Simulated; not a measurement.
# Electron bands of HfSi₂N₄ monolayer

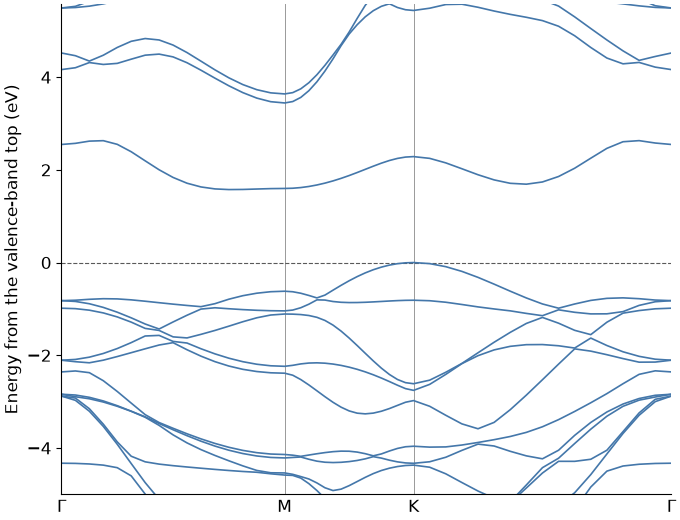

HfSi₂N₄ monolayer; a = 3.020 Å in the plane. The bands below were computed with PBE (a plane-wave cutoff of 420 eV and 18 × 18 × 1 k-points). Zero is the top of the valence band.

Along this path the valence-band top lies at K and the conduction-band bottom between M and Γ (about 25 % of the way from M). That makes an indirect gap of 1.57 eV. Vertical transitions start at 2.21 eV, between K and Γ (about 25 % of the way from K). Gaps from PBE tend to fall short of measured ones, often by a third or more. Spin–orbit coupling is left out.

The run (SCF, bands and DOS, PBE-D3(BJ), HfSi2N4, 7 atoms, k-mesh 18×18×1, cutoff 420 eV) took 18 s on 2 threads of Intel Xeon Platinum 8488C (Sapphire Rapids), shared host.
